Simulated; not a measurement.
## YbP: band-structure calculation

System: YbP (P4/nmm, 4 atoms in the cell).
Method: DFT PBE, scalar-relativistic, plane waves, PAW, spin-polarised.

The structure was built on a prototype by a generator; it need not be a known phase. Figures and captions count atoms from 1; the log counts them from 0 in places.

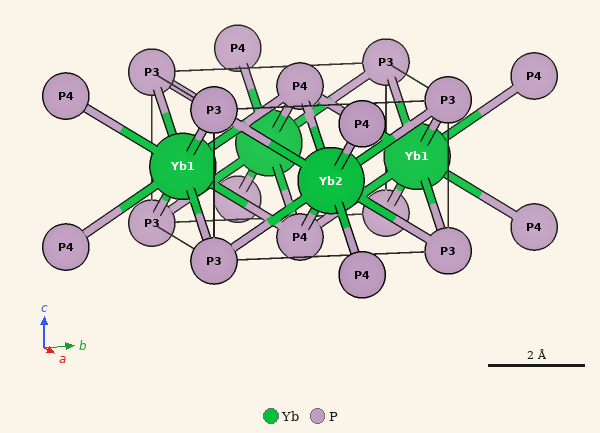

The structure as given in the input (ball-and-stick view of the cell of the calculation, seen slightly off an axis; bonded neighbours outside the cell are drawn too; atoms are numbered from 1 in the order of the input). An atom can appear more than once, as a periodic image.

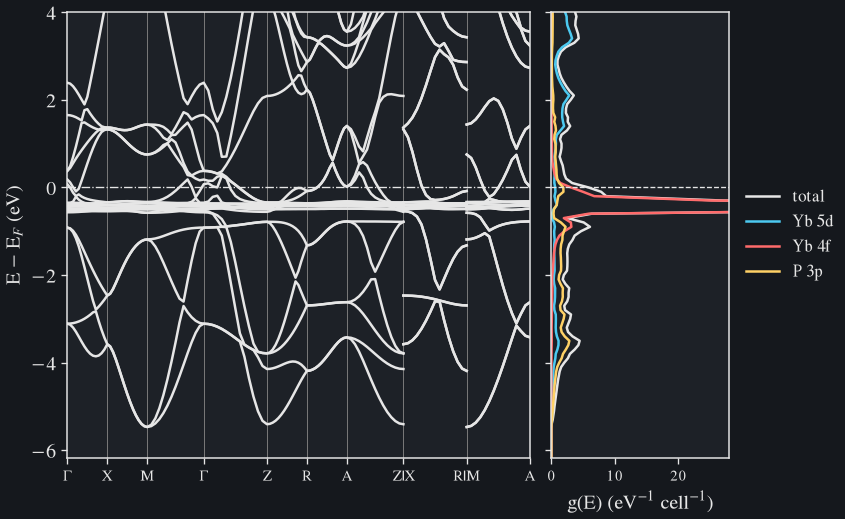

Band structure along Γ–X–M–Γ–Z–R–A–Z|X–R|M–A and density of states (projected on Löwdin-orthogonalised atomic shells), with energies from the Fermi level. Bands cross the Fermi level: a metal at this level of theory.

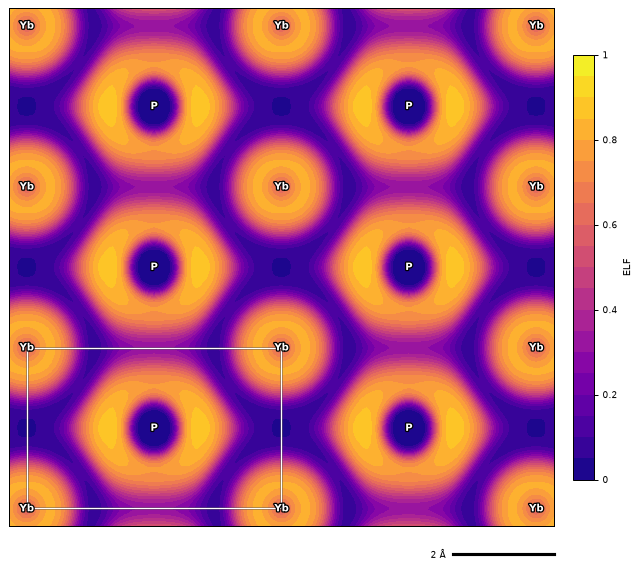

Electron localisation function on the (100) plane of the calculation cell. The section cuts through Yb and P sites. Yb–P (2.99 Å): the ELF peaks at about 0.85 in the valence shell of P, 0.9 Å from its nucleus, and drops to about 0.10 between the two atoms (a polar contact without a shared pair, in a metal). The strong features right at Yb lie inside the PAW spheres (semicore, d or f shells) and say nothing about bonding. Core electrons are frozen (PAW), so the fields are smoothed inside the atomic spheres.

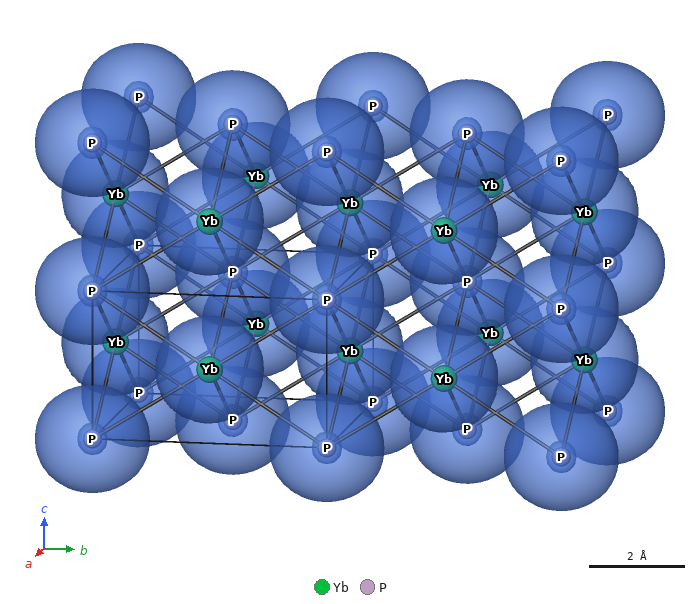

Isosurface of the valence electron density at 0.3 e/Å³ (blue), seen slightly off an axis. Sticks mark near contacts. The outline is the calculation cell. At this value the density breaks into separate islands; it holds about 85 % of the electrons treated as valence (semicore included). It is pinched off along the Yb–P (2.99 Å) contacts. On the grid the lowest density along these lines, outside the cores, is 0.19 e/Å³ (Yb–P, 2.99 Å).

These pictures come from the run below.

## The input
```yaml
crystal:
  lattice:
    - [5.0630062812, 0.0, 0.0]
    - [0.0, 5.0630062812, 0.0]
    - [0.0, 0.0, 3.1973091265]
  atoms:
    - { symbol: Yb, position: [0.5, 0.0, 0.5010571538], spin: 0.05 }
    - { symbol: Yb, position: [0.0, 0.5, 0.4989428462], spin: 0.05 }
    - { symbol: P, position: [0.0, 0.0, 0.0] }
    - { symbol: P, position: [0.5, 0.5, 0.0] }
basis:
  ecutwfc: 420
  ecutrho_ratio: 4
kpoints:
  mp_grid: { grid: [8, 8, 10] }
  band_path:
    path:
      - [[0.0, 0.0, 0.0], [0.0, 0.5, 0.0], [0.5, 0.5, 0.0], [0.0, 0.0, 0.0], [0.0, 0.0, 0.5], [0.0, 0.5, 0.5], [0.5, 0.5, 0.5], [0.0, 0.0, 0.5]]
      - [[0.0, 0.5, 0.0], [0.0, 0.5, 0.5]]
      - [[0.5, 0.5, 0.0], [0.5, 0.5, 0.5]]
    npoints: 14
hamiltonian:
  xc: pbe
scf:
  occupations: { method: gaussian, width: 0.05 }
  lower_state_search: "off"
  n_extra_bands: 19
output:
  forces: true
  stress: true
  eigenvalues: true
  populations: true
  hubbard: { sites: [{ species: Yb, l: f }] }
  dos: { projected: true, de: 0.02, nscf_kmesh: { grid: [12, 12, 15] } }
  bader: true
  write_density: true
  write_potential: true
  elf: true
  volumetric_format: npy
magnetization:
  spin_polarized: true
checkpoint:
  read: start.run
  write: ck
  compress: false
  write_wavefunctions: false
  write_every: 100000
```

Launch command:
```bash
dft run input.yaml --threads 2 --pin off --max-ram 2662MiB --backend cpu --events-out ev --progress --plain --runs-dir out
```

## Log
```
Yb: projections on atomic orbitals take those of the free atom [Kr 4d10] 4f14 5s2 5p6 5d0 6s2, of charge +0.00 (hamiltonian.pseudopotentials.projection_atoms); the dataset's partial waves leave at most 1.5e-4 of an orbital's norm unspanned inside its sphere
scf.n_extra_bands = 19 over 29 filled bands (N_el = 58.0): the run solves 48 bands
Engine: dft, aarch64-unknown-linux-gnu
Pseudopotentials: kind: paw
Pseudopotential: Yb, paw, valence charge 24, recommended cutoff 420 eV (normal), Yb.paw
Pseudopotential: P, paw, valence charge 5, recommended cutoff 420 eV (normal), P.paw
Functional definition: PBE
  parameter kappa = 0.804
  parameter beta = 0.06672455060314922
  exchange = pbe_x(kappa = kappa, mu = beta*pi^2/3)
  correlation = pbe_c(beta = beta)
Crystal: 4 atoms, lattice volume = 81.960 Å³
Basis set: ecut = 420 eV, 1591 PW (Γ), exchange–correlation on 72×72×48 points (8 copies of the dense FFT grid, shifted against one another)
Bands: 48, of which v1, the nominal top of the filled ones, is band 29 counted from 1 (28 counted from 0)
Symmetry: 16 space group operations
Space group: P4/nmm (ITA 129), of the structure as read, at distance tolerance 4.3e-5 Å
Magnetic group: BNS 129.411 (UNI 1071), of the structure as read, at distance tolerance 4.3e-5 Å
k-points: 90 of 640
Non-local potential: Yb, projectors of the file, l = 0: 3, l = 1: 2, l = 2: 2, l = 3: 3
Non-local potential: P, projectors of the file, l = 0: 2, l = 1: 2, l = 2: 2
PAW form: soft (Blöchl's): semilocal exchange-correlation on the pseudo side does not see the compensation charge
PAW one-centre angular grid: Yb, 590 points (default); XC on 64 Gauss nodes
PAW one-centre angular grid: P, 110 points (default); XC on 64 Gauss nodes
Initial density: read from a saved state, or passed on in memory by an earlier SCF of this step, an earlier step, the calling program or the single point that the run made first
Stability of the state it starts from, as read at its close in the collinear treatment: not read negative (Ritz values of 1 − χ₀K, real part plus size of imaginary part, from 0.92 to 1.2, by its mixing steps under the symmetry group of the SCF that read it); its run was given moments
Starting moments: Σ|m| = 0.1 μB on 2 of 4 sites; this step starts from the density that it was given
Initial wavefunctions: pseudopotential atomic-orbital guess
Functional: x = pbe(κ = 0.804, μ = 0.2195149727645171), c = pbe(β = 0.06672455060314922)
iter 1 solved again at ethr=1.14e-7 eV; its pass at ethr=3.10e-3 eV (dr2=6.63e-5 eV) is discarded
SCF iter   1: F=—  HF=-29105.109150 eV  |F-HF|=—  |Δ(HF+E_count)|=         —  Δρ=5.29e-7 (↑5.29e-7 ↓5.27e-7)  dr2=8.07e-10  dr2_m=9.61e-16  M=0.000 μB ∫|m|=0.000 μB  β_m=0.30  ethr=1.14e-7  ⟨swp⟩=4.5  Hψ=70172  notcnv=0  defer=2
eigensolver tolerance schedule: the retry pair's looser diagonalisation over-reported the residual by 82086.07 of it (diagonalisation noise at an unbounded share of the residual, at the tolerance the schedule requests for it); recorded, not acted on — ethr = c·dr2/N_el stays at c = 1.0e-1
preconditioner: auto → Kerker (q_TF=auto, 2.576 Å⁻¹)  [metal: Δε(μ)=0.003 eV  Ē_g=13.391 eV  σ=0.050 eV  W_gap=0.04  n_scr=22 (ndim 8)  ℏωp=30.1 eV  f_vac=0.000  D(μ)=4.78/eV (n_scr^D=46)]
spin=Collinear: Kerker preconditioning applied to the charge; magnetization (m = ρ↑ − ρ↓) channel mixes plain (no charge-response kernel on spin).
SCF iter   2: F=-29105.109150 eV  HF=-29105.109150 eV  |F-HF|=1.62e-8  |Δ(HF+E_count)|=   9.49e-8  Δρ=1.80e-6 (↑1.80e-6 ↓1.80e-6)  dr2=9.58e-9  dr2_m=8.14e-17  M=0.000 μB ∫|m|=0.000 μB  ethr=1.39e-12  ⟨swp⟩=15.6  Hψ=71542  notcnv=0
WARN: the starting moments were not kept: the SCF closed with an absolute magnetisation of 4.8e-8 μB, where they sum to 0.1 μB in size (2 sites). That is at most 0.1 of that sum. Measured as dr2_m measures the in/out step, that magnetisation stands 1.5e-15 eV from none, at or under the dr2_threshold of 1.0e-7 eV: it is no larger than a step whose dr2_m would equal this threshold. The system may hold no moment; this SCF shows only that its start led to no more than that. This SCF took its magnetisation from a saved state (the deck's checkpoint.read, a session's seed or a resume), or from the single point or search that the run made first, and not from the starting moments. Where the run's atoms have moved since that state, how it is taken is a key of its own (checkpoint.density_extrapolation: follow_atoms, where typed, takes the whole of its magnetisation to them with its atoms, but for some exceptions; the density_extrapolation keyword of a session's seed is the same key). To be rid of a resumed run's state, run its deck in a fresh run directory. To be rid of the state of a single point that the run made first, give starting moments in the input or, where a deck that gives them still makes one, type scf.lower_state_search: off. To try another start, run it without that state.
SCF 1 converged in 2 iterations: F = -29105.109150 eV  dr2 = 9.58e-9
  greatest PAW one-centre occupation: 0.997 electrons in one spin orbital (limit 2), on the Yb atom at site 1 (counted from 0), in its partial waves of l = 0
NSCF: frozen V_eff on 129 k-points
NSCF: frozen V_eff on 224 k-points
SCF converged after 2 iterations
Magnetization: 0.0000 μB (29.0000 up, 29.0000 down)
Absolute magnetization: 0.0000 μB (∫|ρ↑−ρ↓|, with the PAW one-centre terms)
Spin contamination: 0.0000 ħ² per cell (⟨S²⟩ above its minimum at these occupations)
Per-site moments (μB) at R_I (Å): [(1.7451318524963748e-8, 1.234292707788214), (1.7451318383059474e-8, 1.2342927077882142), (4.570342097652162e-9, 1.234292707788214), (4.5703420622615526e-9, 1.234292707788214)]
Free energy (F): -29105.109150 eV
Harris-Foulkes:  -29105.109150 eV  (|F-HF|=1.62e-8)
Internal energy: -29105.103172 eV  (E = F + TS)
E sigma→0 (E₀):  -29105.106161 eV
Entropy (-TS):   -0.005979 eV (-1.495 meV/atom)
Fermi energy:    13.059643 eV
--- Per-component energies (eV) ---
  E_band       = 189.959586
  E_kinetic    = 860.398989
  E_local      = -12313.627788  (includes V_loc(G=0)·N_el)
  E_nonlocal   = 1147.780611
  E_hartree    = 5397.769993
  E_xc         = -456.135031
  E_vxc        = -536.976711  (∫ρ·V_xc dr)
  E_paw        = -15835.223318  (= ΣΔE_a)
  E_vpaw       = 236.830230  (= ΣTr[D̂ρ^β])
  E_aug_tail   = 0.000011  (compensation charges beyond the density's cutoff)
  E_ewald      = -7906.066639
  E_smearing   = -0.005979  (= −TS)
  E_closure    = -0.000000  (closes the sum)
  Σ components = -29105.109150   (vs F -29105.109150, Δ=0.00e0)
--- Forces (eV/Å), atoms counted from 1 ---
  atom   1  Yb     0.00000000     0.00000000     0.00010651
  atom   2  Yb     0.00000000     0.00000000    -0.00010651
  atom   3  P      0.00000000     0.00000000     0.00000000
  atom   4  P      0.00000000     0.00000000    -0.00000000
  max |Σ_I F_I| component: 0.00e0 eV/Å
--- Stress (GPa, compression-positive) ---
       -0.002089       0.000000       0.000000
        0.000000      -0.002089       0.000000
        0.000000       0.000000       0.000314
  P = ⅓ Tr σ = -0.0013 GPa (-0.013 kbar)
--- Band table (eV; the first three rows and the last of 180) ---
  k-point 0 ↑: bands = ["-38.3382", "-38.3198", "-10.7842", "-10.7842", "-10.5390", "-10.5390", "-10.4048", "-10.3605", "1.6089", "3.2029", "9.9495", "9.9495", "12.1428", "12.1428", "12.4917", "12.5209", "12.5445", "12.5740", "12.5740", "12.5811", "12.5811", "12.6353", "12.6439", "12.6873", "12.6873", "12.6934", "12.7107", "13.1329", "13.2398", "13.4379", "13.4379", "14.7109", "15.4483", "17.0912", "17.6178", "17.6178", "18.1701", "18.3972", "19.5300", "19.5300", "20.0418", "20.8130", "22.7724", "23.8094", "24.7581", "24.7606", "24.7606", "27.8702"]
  k-point 1 ↑: bands = ["-38.3345", "-38.3161", "-10.7740", "-10.7740", "-10.5312", "-10.5312", "-10.4802", "-10.4293", "1.7565", "3.3170", "9.8890", "9.8890", "12.1516", "12.1516", "12.3575", "12.4342", "12.5802", "12.5802", "12.5877", "12.5877", "12.6023", "12.6068", "12.6381", "12.6873", "12.6873", "12.6907", "12.9141", "13.0083", "13.2834", "13.3836", "13.3836", "14.4128", "14.5405", "17.5266", "17.5266", "17.8761", "18.2667", "19.3895", "19.4298", "19.4298", "20.1452", "20.8511", "23.3225", "23.9810", "24.1721", "24.5351", "24.5351", "27.4125"]
  k-point 2 ↑: bands = ["-38.3247", "-38.3066", "-10.7471", "-10.7471", "-10.6724", "-10.6054", "-10.5107", "-10.5107", "2.1757", "3.6489", "9.7255", "9.7255", "11.1033", "11.9672", "12.1759", "12.1759", "12.5549", "12.5968", "12.5968", "12.6048", "12.6048", "12.6050", "12.6232", "12.6309", "12.6835", "12.6873", "12.6873", "13.1047", "13.2269", "13.2269", "13.6740", "14.0358", "15.3813", "17.3660", "17.3660", "18.5385", "18.9398", "19.3008", "19.3008", "20.4352", "20.7009", "20.9527", "22.4153", "23.8207", "23.8207", "24.8730", "25.3901", "25.4006"]
  k-point 89 ↓: bands = ["-38.2903", "-38.2903", "-11.0859", "-11.0859", "-10.7178", "-10.7178", "-10.4309", "-10.4309", "3.8869", "3.8869", "9.6372", "9.6372", "10.4393", "10.4393", "12.2825", "12.2825", "12.5759", "12.5759", "12.6419", "12.6419", "12.6883", "12.6883", "12.7123", "12.7123", "12.7292", "12.7292", "12.7401", "12.7401", "13.0781", "13.0781", "14.4623", "14.4623", "15.7881", "15.7881", "16.2957", "16.2957", "16.6146", "16.6146", "20.8604", "20.8604", "23.2721", "23.2721", "23.6816", "23.6816", "24.0886", "24.0886", "25.4306", "25.4306"]
--- Löwdin populations: 4 sites ---
  site symbol       q [e]    m [muB]
     0     Yb     24.0029     0.0000
     1     Yb     24.0029     0.0000
     2      P      4.9506     0.0000
     3      P      4.9506     0.0000
  spilling = 0.001601 (of n_electrons = 58.000000)
--- Bader charges: 4 sites ---
  site symbol  charge [e]  shift [e]    m [muB]
     0     Yb      1.3802     0.0000     0.0000
     1     Yb      1.3802     0.0000     0.0000
     2      P     -1.3803     0.0000     0.0000
     3      P     -1.3802     0.0000     0.0000
  estimated error of the sums over rays = 2.3e-4 e
--- Occupation matrices: 2 shells (Löwdin-built; ε = 2.00e-2, provisional) ---
  Yb0 f_4F: site group C4v (4mm)
  Yb0 f_4F up     Tr n = 6.8512  λ = 0.927 0.980 0.980 0.980 0.993 0.993 0.998  [z(x2-y2) 1.00 (A2u 1.00) B1(1.00) | 6× z3 0.17 (T1u 0.50) E(0.67)]
  Yb0 f_4F dn     Tr n = 6.8512  λ = 0.927 0.980 0.980 0.980 0.993 0.993 0.998  [z(x2-y2) 1.00 (A2u 1.00) B1(1.00) | 6× z3 0.17 (T1u 0.50) E(0.67)]
  Yb1 f_4F: site group C4v (4mm)
  Yb1 f_4F up     Tr n = 6.8512  λ = 0.927 0.980 0.980 0.980 0.993 0.993 0.998  [z(x2-y2) 1.00 (A2u 1.00) B1(1.00) | 6× z3 0.17 (T1u 0.50) E(0.67)]
  Yb1 f_4F dn     Tr n = 6.8512  λ = 0.927 0.980 0.980 0.980 0.993 0.993 0.998  [z(x2-y2) 1.00 (A2u 1.00) B1(1.00) | 6× z3 0.17 (T1u 0.50) E(0.67)]
  Tr n, λ and their labels are of the run-group-symmetrised matrices; stabiliser: 32 of 32 elements of G0×{1,Θ} (closed), max defect 1.6e-8 at τ = 4.2e-3
```

## Results in brief

- outcome: converged
- space group (tolerance 0.01 Å): P4/nmm (129)
- electrons treated: 58
- free energy: −29105.1092 eV
- Fermi energy: 13.060 eV
- gap on the k-point mesh: none (metallic)
- net moment of the cell: 0.00 μB
- integrated absolute moment: 0.00 μB
- pressure: 0.00 GPa
- largest force (length of the vector): under 0.001 eV/Å
- hardware: 2 threads of Arm Neoverse V1, 24 GiB of memory available, shared host
- wall time: 74 s (CPU time 2.5 min)
- peak memory: 1.1 GiB

## Remarks

Warnings of the run: some starting moments were not kept.
